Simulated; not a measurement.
# YI3 monolayer in a perpendicular field

What dipole does a perpendicular field induce in the YI3 monolayer, and does the gap follow? A positive field points along +c.

Method: plane-wave DFT, PBE-D3(BJ), built-in PAW.

### 1. Set-up

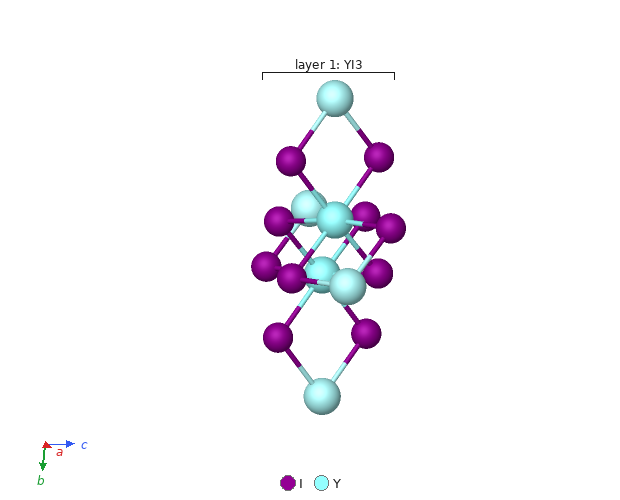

The cell as given, from the side, with the c axis across the page (iodine purple, yttrium teal). Some periodic images of atoms are drawn too.

The cell holds 8 atoms: 6 I and 2 Y. Its edges and angles: a = 8.093 Å, b = 8.093 Å, c = 38.390 Å, α = 90.0°, β = 90.0°, γ = 120.0°. Vacuum lies along c.

### 2. Relaxing the slab

The starting cell is a guess, so the in-plane lattice and the atoms are relaxed first, with the slab cut off from its images along the normal.

Input file input.yaml:

```yaml
crystal:
  lattice:
    - [8.0925, 0.0, 0.0]
    - [-4.04625, 7.0083105801, 0.0]
    - [0.0, 0.0, 38.3901799999]
  atoms:
    - { symbol: I, position: [0.64, 0.0, 0.4519384905] }
    - { symbol: I, position: [0.0, 0.64, 0.4519384905] }
    - { symbol: I, position: [0.36, 0.36, 0.4519384905] }
    - { symbol: "Y", position: [0.3333333333, 0.6666666667, 0.5] }
    - { symbol: "Y", position: [0.6666666667, 0.3333333333, 0.5] }
    - { symbol: I, position: [0.36, 0.0, 0.5480615095] }
    - { symbol: I, position: [0.0, 0.36, 0.5480615095] }
    - { symbol: I, position: [0.64, 0.64, 0.5480615095] }
  periodic: [true, true, false]
kpoints:
  mp_grid: { grid: [6, 6, 1] }
hamiltonian:
  xc: pbe
  dispersion: d3bj
scf:
  occupations: { method: fermi_dirac, width: 0.05 }
  convergence: { dr2_threshold: 1.0e-09 }
relax:
  f_tol: 0.004
  max_steps: 90
  cell: {}
output:
  write_potential: true
  write_density: true
  volumetric_format: npy
```

Command:

```
dft run input.yaml --threads 4 --pin off --max-ram 6144MiB --backend cpu --events-out ev --progress --plain --runs-dir out
```

Numbers of over 12 decimals in the logs are rounded to 6 here.

Output:

```text
Warning: relax.cell: scf.convergence.dr2_threshold = 1e-9 eV is looser than the 4.26846446482e-10 eV advised for a relaxation that steers and ends on the stress (1e-10 eV for each atom of the cell: 8, times the square of relax.cell.stress_2d_tol = 0.05 N/m over 13.7 Å (the atoms' height at the walk's start and 5 Å past either face), 3.652e-2 GPa, over a crystal's default 0.05). What an SCF threshold leaves in a stress goes as its square root, and in the free energy as the threshold itself, and one threshold admits the most on a small cell: [figures from the program's tests cut] Set scf.convergence.dr2_threshold to 4.26846446482e-10 eV or tighter. [rest of the remark cut]
Engine: dft, x86_64-unknown-linux-gnu
Pseudopotentials: kind: paw
Pseudopotential: I, paw, valence charge 17, recommended cutoff 420 eV (normal), I.paw
Pseudopotential: Y, paw, valence charge 11, recommended cutoff 420 eV (normal), Y.paw
Functional definition: PBE
  parameter kappa = 0.804
  parameter beta = 0.066725
  exchange = pbe_x(kappa = kappa, mu = beta*pi^2/3)
  correlation = pbe_c(beta = beta)
Crystal: 8 atoms, lattice volume = 2177.290 Å³
Basis set: ecut = 420 eV, 42747 PW (Γ), exchange–correlation on 120×120×540 points (8 copies of the dense FFT grid, shifted against one another)
Bands: 75, of which v1, the nominal top of the filled ones, is band 62 counted from 1 (61 counted from 0)
Symmetry: 12 space group operations
Space group: P-31m (ITA 162), of the structure as read, at distance tolerance 1.3e-4 Å
k-points: 7 of 36
Non-local potential: I, projectors of the file, l = 0: 2, l = 1: 2, l = 2: 2, l = 3: 2
Non-local potential: Y, projectors of the file, l = 0: 3, l = 1: 2, l = 2: 2, l = 3: 1
PAW form: soft (Blöchl's): semilocal exchange-correlation on the pseudo side does not see the compensation charge
PAW one-centre angular grid: I, 590 points (default); XC on 64 Gauss nodes
PAW one-centre angular grid: Y, 590 points (default); XC on 64 Gauss nodes
Initial density: superposition of atomic densities (neutral atoms: chi_scale 0, normalization atom), corrected by the library's trained network
Initial wavefunctions: pseudopotential atomic-orbital guess
Functional: x = pbe(κ = 0.804, μ = 0.219515), c = pbe(β = 0.066725)
SCF iter   1: F=—  HF=-52787.215915 eV  |F-HF|=—  |Δ(HF+E_count)|=         —  Δρ=4.50e-4  dr2=9.30e-3  ethr=1.77e-3  ⟨swp⟩=12.0  Hψ=2709  notcnv=0
preconditioner: auto → Resta (q_TF=auto, 1.692 Å⁻¹)  ε∞=1.5  [insulator: Δε(μ)=3.009 eV  Ē_g=7.670 eV  σ=0.050 eV  W_gap=1.00  n_scr=176 (ndim 8)  ℏωp=5.5 eV  f_vac=0.801  D(μ)=0.00/eV (n_scr^D=0)  ε∞_Penn≈1.5  vacuum switching on, ρ_ref=4.3e-3 e/Å³]
SCF iter   2: F=—  HF=-52787.213709 eV  |F-HF|=—  |Δ(HF+E_count)|=   2.21e-3  Δρ=2.14e-4  dr2=1.11e-3  ethr=7.50e-6  ⟨swp⟩=3.0  Hψ=1195  notcnv=0  defer=38
SCF iter   3: F=—  HF=-52787.214799 eV  |F-HF|=—  |Δ(HF+E_count)|=   1.09e-3  Δρ=1.14e-4  dr2=2.33e-4  ethr=8.95e-7  ⟨swp⟩=4.0  Hψ=1143  notcnv=0  defer=38
SCF iter   4: F=—  HF=-52787.216024 eV  |F-HF|=—  |Δ(HF+E_count)|=   1.23e-3  Δρ=5.62e-5  dr2=1.86e-4  ethr=1.88e-7  ⟨swp⟩=2.1  Hψ=911  notcnv=0  defer=38
SCF iter   5: F=—  HF=-52787.216009 eV  |F-HF|=—  |Δ(HF+E_count)|=   1.45e-5  Δρ=1.90e-5  dr2=1.21e-5  ethr=1.50e-7  ⟨swp⟩=2.4  Hψ=776  notcnv=0  defer=38
SCF iter   6: F=—  HF=-52787.216007 eV  |F-HF|=—  |Δ(HF+E_count)|=   2.84e-6  Δρ=4.80e-6  dr2=8.24e-7  ethr=9.77e-9  ⟨swp⟩=2.6  Hψ=966  notcnv=0  defer=38
SCF iter   7: F=—  HF=-52787.216124 eV  |F-HF|=—  |Δ(HF+E_count)|=   1.17e-4  Δρ=1.17e-6  dr2=2.11e-8  ethr=6.64e-10  ⟨swp⟩=3.3  Hψ=1107  notcnv=0  defer=38
SCF iter   8: F=—  HF=-52787.216124 eV  |F-HF|=—  |Δ(HF+E_count)|=   4.32e-7  Δρ=3.61e-7  dr2=2.79e-9  ethr=1.70e-11  ⟨swp⟩=2.7  Hψ=997  notcnv=0  defer=38
SCF iter   9: F=-52787.216124 eV  HF=-52787.216124 eV  |F-HF|=2.01e-9  |Δ(HF+E_count)|=   5.07e-9  Δρ=1.02e-7  dr2=1.43e-10  ethr=1.00e-12  ⟨swp⟩=10.6  Hψ=3261  notcnv=0
SCF 1 converged in 9 iterations: F = -52787.216124 eV  dr2 = 1.43e-10
  Residual-converged pass: ⟨swp⟩=1.1  Hψ=569  notcnv=0  max |occ|·‖R‖ = 6.8e-9 eV (tolerance 1.0e-8 eV)  dr2=1.43e-10  dr2_onsite=5.54e-11  max |Δocc| = 1.9e-25
  greatest PAW one-centre occupation: 0.999 electrons in one spin orbital (limit 2), on the I atom at site 6 (counted from 0), in its partial waves of l = 2
relax step   1: F+E_penalty+E_count = -52787.21612420 eV  Δ(F+E_penalty+E_count) = +0.000e0 eV  max|allowed force component| = 6.628e-1 eV/Å  Δτ_max = 0.0000 Å  P = -2.489 N/m  Ω = 2177.290 Å³  fix = [c, alpha, beta]  reactions: c -0.000 N/m  (9 SCF iters, accepted)
Crystal: 8 atoms, lattice volume = 2108.817 Å³
Basis set: ecut = 420 eV, 41151 PW (Γ), exchange–correlation on 120×120×540 points (8 copies of the dense FFT grid, shifted against one another)
Initial density: handed on by an earlier stage of this run
Initial wavefunctions: those handed on with the density
iter 1 solved again at ethr=4.92e-4 eV; its pass at ethr=3.10e-3 eV (dr2=6.10e-1 eV) is discarded
SCF iter   1: F=—  HF=-52787.890610 eV  |F-HF|=—  |Δ(HF+E_count)|=         —  Δρ=3.16e-3  dr2=6.34e-1  ethr=4.92e-4  ⟨swp⟩=4.1  Hψ=2750  notcnv=0
preconditioner: auto → Resta (q_TF=auto, 1.701 Å⁻¹)  ε∞=1.5  [insulator: Δε(μ)=2.990 eV  Ē_g=8.010 eV  σ=0.050 eV  W_gap=1.00  n_scr=164 (ndim 8)  ℏωp=5.6 eV  f_vac=0.809  D(μ)=0.00/eV (n_scr^D=0)  ε∞_Penn≈1.5  vacuum switching on, ρ_ref=4.7e-3 e/Å³]
SCF iter   2: F=—  HF=-52787.783051 eV  |F-HF|=—  |Δ(HF+E_count)|=   1.08e-1  Δρ=1.45e-3  dr2=1.54e-1  ethr=4.92e-4  ⟨swp⟩=6.1  Hψ=1497  notcnv=0  defer=14
SCF iter   3: F=—  HF=-52787.746898 eV  |F-HF|=—  |Δ(HF+E_count)|=   3.62e-2  Δρ=6.92e-4  dr2=5.21e-3  ethr=1.24e-4  ⟨swp⟩=4.0  Hψ=893  notcnv=0  defer=21
SCF iter   4: F=—  HF=-52787.747007 eV  |F-HF|=—  |Δ(HF+E_count)|=   1.09e-4  Δρ=1.14e-4  dr2=2.91e-4  ethr=4.20e-6  ⟨swp⟩=3.0  Hψ=868  notcnv=0  defer=23
SCF iter   5: F=—  HF=-52787.747001 eV  |F-HF|=—  |Δ(HF+E_count)|=   6.46e-6  Δρ=3.68e-5  dr2=1.95e-5  ethr=2.34e-7  ⟨swp⟩=3.6  Hψ=963  notcnv=0  defer=23
SCF iter   6: F=—  HF=-52787.747027 eV  |F-HF|=—  |Δ(HF+E_count)|=   2.64e-5  Δρ=8.30e-6  dr2=2.24e-6  ethr=1.57e-8  ⟨swp⟩=3.6  Hψ=1142  notcnv=0  defer=23
SCF iter   7: F=—  HF=-52787.747156 eV  |F-HF|=—  |Δ(HF+E_count)|=   1.29e-4  Δρ=2.21e-6  dr2=1.63e-7  ethr=1.81e-9  ⟨swp⟩=2.4  Hψ=885  notcnv=0  defer=23
SCF iter   8: F=—  HF=-52787.747156 eV  |F-HF|=—  |Δ(HF+E_count)|=   1.13e-7  Δρ=5.94e-7  dr2=5.68e-9  ethr=1.32e-10  ⟨swp⟩=4.0  Hψ=1106  notcnv=0  defer=23
[...]
SCF iter   8: F=-52787.862242 eV  HF=-52787.862242 eV  |F-HF|=6.55e-10  |Δ(HF+E_count)|=   5.38e-9  Δρ=1.10e-7  dr2=1.99e-10  ethr=1.00e-12  ⟨swp⟩=11.0  Hψ=3361  notcnv=0
SCF 3 converged in 8 iterations: F = -52787.862242 eV  dr2 = 1.99e-10
relax step   3: F+E_penalty+E_count = -52787.86224156 eV  Δ(F+E_penalty+E_count) = -1.151e-1 eV  max|allowed force component| = 6.253e-2 eV/Å  Δτ_max = 0.0473 Å  P = -0.588 N/m  Ω = 2032.883 Å³  energy of the carried Pulay correction = +1.686e-3 eV  fix = [c, alpha, beta]  reactions: c -0.000 N/m  (8 SCF iters, accepted)
[...]
relax step   4: F+E_penalty+E_count = -52787.98449496 eV  Δ(F+E_penalty+E_count) = -1.223e-1 eV  max|allowed force component| = 3.736e-2 eV/Å  Δτ_max = 0.1559 Å  P = +0.226 N/m  Ω = 1835.824 Å³  energy of the carried Pulay correction = +4.182e-3 eV  fix = [c, alpha, beta]  reactions: c +0.000 N/m  (9 SCF iters, accepted)
[...]
relax step   5: F+E_penalty+E_count = -52787.98666256 eV  Δ(F+E_penalty+E_count) = -2.168e-3 eV  max|allowed force component| = 2.719e-2 eV/Å  Δτ_max = 0.0316 Å  P = -0.077 N/m  Ω = 1858.479 Å³  energy of the carried Pulay correction = +3.883e-3 eV  fix = [c, alpha, beta]  reactions: c -0.000 N/m  (8 SCF iters, accepted)
[...]
relax step   6: F+E_penalty+E_count = -52787.98808544 eV  Δ(F+E_penalty+E_count) = -1.423e-3 eV  max|allowed force component| = 1.987e-3 eV/Å  Δτ_max = 0.0201 Å  P = +0.000 N/m  Ω = 1856.832 Å³  energy of the carried Pulay correction = +3.904e-3 eV  fix = [c, alpha, beta]  reactions: c +0.000 N/m  (7 SCF iters, accepted)
Basis set: ecut = 420 eV, 36333 PW (Γ), exchange–correlation on 100×100×540 points (8 copies of the dense FFT grid, shifted against one another)
Initial wavefunctions: pseudopotential atomic-orbital guess (no wavefunctions were taken with the density)
iter 1 solved again at ethr=5.17e-7 eV; its pass at ethr=3.10e-3 eV (dr2=6.41e-4 eV) is discarded
SCF iter   1: F=—  HF=-52787.984681 eV  |F-HF|=—  |Δ(HF+E_count)|=         —  Δρ=3.80e-5  dr2=3.71e-6  ethr=5.17e-7  ⟨swp⟩=5.3  Hψ=4654  notcnv=0
preconditioner: auto → Resta (q_TF=auto, 1.738 Å⁻¹)  ε∞=1.5  [insulator: Δε(μ)=2.848 eV  Ē_g=8.352 eV  σ=0.050 eV  W_gap=1.00  n_scr=152 (ndim 8)  ℏωp=6.0 eV  f_vac=0.802  D(μ)=0.00/eV (n_scr^D=0)  ε∞_Penn≈1.5  vacuum switching on, ρ_ref=5.1e-3 e/Å³]
SCF iter   2: F=—  HF=-52787.984559 eV  |F-HF|=—  |Δ(HF+E_count)|=   1.21e-4  Δρ=1.85e-5  dr2=8.45e-7  ethr=2.99e-9  ⟨swp⟩=3.1  Hψ=1125  notcnv=0
SCF iter   3: F=—  HF=-52787.984561 eV  |F-HF|=—  |Δ(HF+E_count)|=   2.00e-6  Δρ=2.46e-6  dr2=1.06e-7  ethr=6.81e-10  ⟨swp⟩=3.0  Hψ=975  notcnv=0
SCF iter   4: F=—  HF=-52787.984561 eV  |F-HF|=—  |Δ(HF+E_count)|=   2.05e-8  Δρ=9.76e-7  dr2=5.40e-8  ethr=8.57e-11  ⟨swp⟩=4.0  Hψ=1237  notcnv=0
SCF iter   5: F=—  HF=-52787.984561 eV  |F-HF|=—  |Δ(HF+E_count)|=   5.76e-9  Δρ=3.79e-7  dr2=5.62e-9  ethr=4.35e-11  ⟨swp⟩=2.0  Hψ=632  notcnv=0
SCF iter   6: F=-52787.984561 eV  HF=-52787.984561 eV  |F-HF|=3.57e-10  |Δ(HF+E_count)|=  1.75e-10  Δρ=1.11e-7  dr2=4.88e-10  ethr=1.00e-12  ⟨swp⟩=16.4  Hψ=4029  notcnv=0
SCF 7 converged in 6 iterations: F = -52787.984561 eV  dr2 = 4.88e-10
relax step   7: F+E_penalty+E_count = -52787.98456133 eV  Δ(F+E_penalty+E_count) = +3.524e-3 eV  max|allowed force component| = 2.027e-3 eV/Å  Δτ_max = 0.0000 Å  P = -0.003 N/m  Ω = 1856.832 Å³  fix = [c, alpha, beta]  reactions: c -0.000 N/m  stress off target by 3.31e-3 N/m on what of the cell is left free  SCF on the basis re-selected at this cell (its energy is not comparable with the rows above)  (6 SCF iters)
basis re-selected at this cell: Δ(F+E_penalty+E_count) = +3.524e-3 eV, ΔP = -0.004 N/m vs the last step (what re-selecting the basis moved, of the pressure what is left beyond the Pulay correction that the steps carried, after the strain that the cell walked since its last selection, with what the two solves' SCF thresholds leave and, on support functions, any second-order correction that the steps lacked; it is no measure of the basis error at this ecutwfc). The dense FFT grid was sized anew with the basis: this SCF ran on 50×50×270 points, the steps before it on 60×60×270, so part of this shift can come from that change (see relax.cell in the input reference). [rest of the remark cut]
WARN: The input density's exchange-correlation potential varies sharply where the density is thin. Do not read a vacuum level from v_tot or v_xc, or from such a field of the output density. On a cell that repeats whose density bears no net charge and no dipole along the vacuum's axis use v_es (v_loc + v_h of the components); under efield.dipole_correction with no amplitude use v_es + v_field, which holds any external [...]
SCF converged after 6 iterations
Free energy (F): -52787.984561 eV
Harris-Foulkes:  -52787.984561 eV  (|F-HF|=3.57e-10)
Internal energy: -52787.984561 eV  (E = F + TS)
E sigma→0 (E₀):  -52787.984561 eV
Fermi energy:    -5.030225 eV
--- Per-component energies (eV) ---
  E_band       = -4016.998631
  E_kinetic    = 1739.190117
  E_local      = -234637.779785  (includes V_loc(G=0)·N_el)
  E_nonlocal   = -443.914434
  E_hartree    = 116551.668868
  E_xc         = -1114.255909
  E_vxc        = -1168.413679  (∫ρ·V_xc dr)
  E_paw        = -34550.250040  (= ΣΔE_a)
  E_vpaw       = -2609.414673  (= ΣTr[D̂ρ^β])
  E_aug_tail   = -0.000005  (compensation charges beyond the density's cutoff)
  E_ewald      = 99669.027616
  E_disp       = -1.670989  (pairwise vdW)
  E_smearing   = -0.000000  (= −TS)
  E_closure    = 0.000000  (closes the sum)
  Σ components = -52787.984561   (vs F -52787.984561, Δ=0.00e0)
--- Forces (eV/Å), atoms counted from 1 ---
  atom   1  I      0.00139155     0.00000000    -0.00202719
  atom   2  I     -0.00069577     0.00120511    -0.00202719
  atom   3  I     -0.00069577    -0.00120511    -0.00202719
  atom   4  Y     -0.00000000     0.00000000    -0.00000000
  atom   5  Y      0.00000000    -0.00000000     0.00000000
  atom   6  I     -0.00139155    -0.00000000     0.00202719
  atom   7  I      0.00069577    -0.00120511     0.00202719
  atom   8  I      0.00069577     0.00120511     0.00202719
  max |Σ_I F_I| component: 3.25e-19 eV/Å
--- 2D stress c σ (N/m, compression-positive) ---
       -0.003306       0.000000      -0.000000
        0.000000      -0.003306       0.000000
       -0.000000       0.000000      -0.000000
  P = ½ c Tr σ = -0.0033 N/m
--- Band table (eV; the first three rows and the last of 7) ---
  k-point 0: bands = [... 58 lower, -6.7079, -6.7079, -6.4440, -6.4440, -3.0828, -3.0627, -3.0627, -2.8472, ... 9 higher]
  k-point 1: bands = [... 58 lower, -6.7726, -6.7267, -6.7035, -6.5063, -3.1920, -3.1516, -3.0748, -2.6762, ... 9 higher]
  k-point 2: bands = [... 58 lower, -7.0467, -6.7957, -6.7466, -6.5841, -3.4402, -3.2892, -3.1035, -2.6548, ... 9 higher]
  k-point 6: bands = [... 58 lower, -6.9193, -6.9193, -6.7045, -6.7045, -3.5194, -3.5194, -3.3645, -2.4986, ... 9 higher]
  ° read free of the cell's end (the report's vacuum.weakly_bound_levels)
--- Relaxed structure (6 steps of the walk, 6 accepted, 1 SCFs on fresh bases) ---
  F+E_penalty+E_count = -52787.98456133 eV   max|allowed force component| = 2.027e-3 eV/Å   (the final SCF, on the basis selected at the relaxed cell)
  cell:  # Å, volume = 1856.8320 Å³
    - [7.473274, 0, 0]
    - [-3.736637, 6.472045, 0]
    - [0, 0, 38.3901799999]
  atoms:
    - { symbol: I, position: [0.657799, -1.191130181133051e-18, 0.454151] }
    - { symbol: I, position: [5.551115123125783e-17, 0.657799, 0.454151] }
    - { symbol: I, position: [0.342201, 0.342201, 0.454151] }
    - { symbol: Y, position: [0.333333, 0.666667, 0.500000] }
    - { symbol: Y, position: [0.666667, 0.333333, 0.500000] }
    - { symbol: I, position: [0.342201, -2.9401245586654163e-19, 0.545849] }
    - { symbol: I, position: [-5.551115123125783e-17, 0.342201, 0.545849] }
    - { symbol: I, position: [0.657799, 0.657799, 0.545849] }
```

Run time: 83 s. Hardware: 4 threads of Intel Xeon Platinum 8488C (Sapphire Rapids), shared host; peak memory 4.2 GiB.

Step by step:

```csv
step,energy less that of the first step (eV),largest force component (eV/Å),volume (Å³)
1,0.0000,0.6629,2177.29
2,-0.5310,0.1123,2108.82
3,-0.6461,0.0625,2032.88
4,-0.7684,0.0374,1835.82
5,-0.7705,0.0272,1858.48
6,-0.7720,0.0020,1856.83
7*,-0.7684,0.0020,1856.83
```

Relaxation steps marked * repeat the geometry before them on a plane-wave basis chosen anew for their cell, so energy and pressure can jump there.

Forces are held to the 12 operations that the run works with; a distortion that breaks them can't arise in this run.

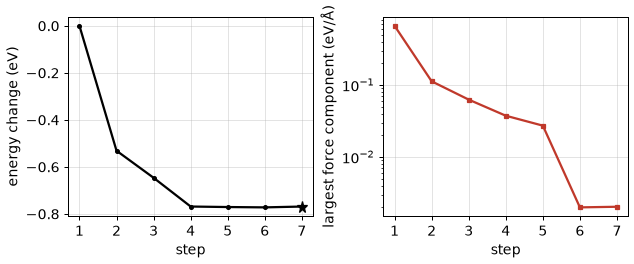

Energy and largest force along the relaxation. Stars mark steps on a basis chosen anew.

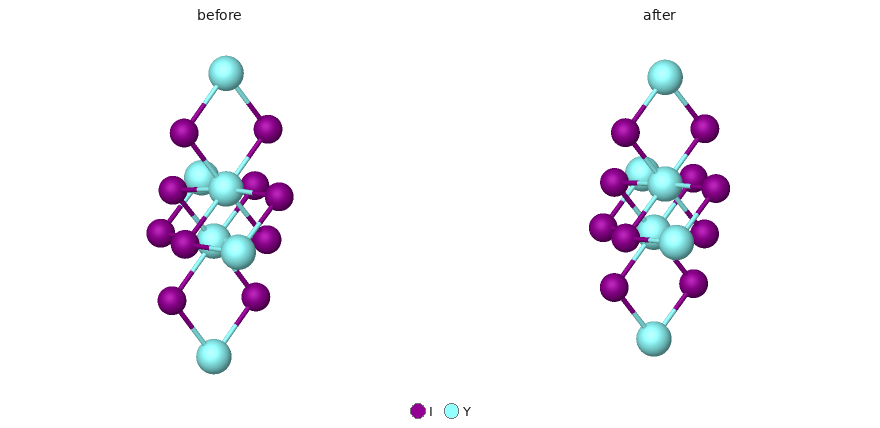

Before and after, at one scale.

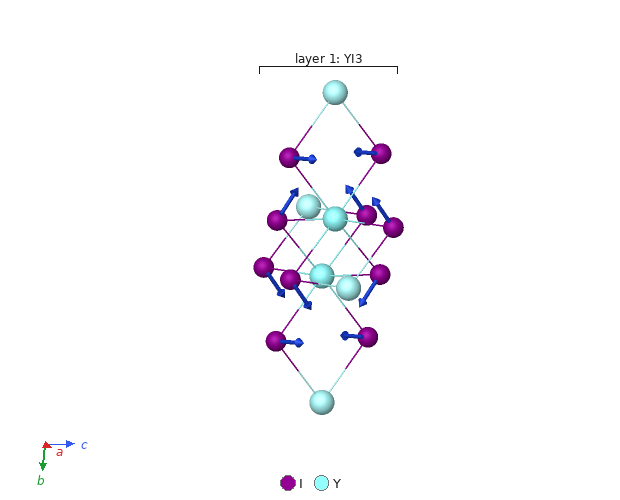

Displacements in the relaxation, exaggerated, measured against the changing cell; the longest in the cell stands for 0.16 Å. Some periodic images of atoms are drawn too.

```csv
cell as run,before,after,change
a (Å),8.093,7.473,-7.7 %
b (Å),8.093,7.473,-7.7 %
```

The atoms that moved most (Å, along periodic axes as changes of fractional coordinates times the final cell, across vacuum about the mean position):

```csv
atom,dx,dy,dz,length
I2,-0.067,0.115,0.085,0.158
I1,0.133,0.000,0.085,0.158
I3,-0.067,-0.115,0.085,0.158
I8,0.067,0.115,-0.085,0.158
I7,0.067,-0.115,-0.085,0.158
I6,-0.133,0.000,-0.085,0.158
```

Numbers from this step:

| Quantity | Value |
| --- | --- |
| gap on the k-mesh | 2.848 eV |

The lattice constant a goes from 8.093 to 7.473 Å.

(Part 1 of 2 ends here.)

[Logs are printed without paths, hosts, clocks, repeated set-up lines and the standing remarks that a program may print on its own settings, such as how far it seeks lower states.]

[Hosts, paths, dates, database ids (printed as entryN), source tags and the programs' standing remarks are cut or masked in the printed files.]

[Maps of the electrostatic potential energy from the program leave out the sawtooth potential of an applied field or a dipole correction, so their vacuum need not be flat; planar profiles and work functions include it.]
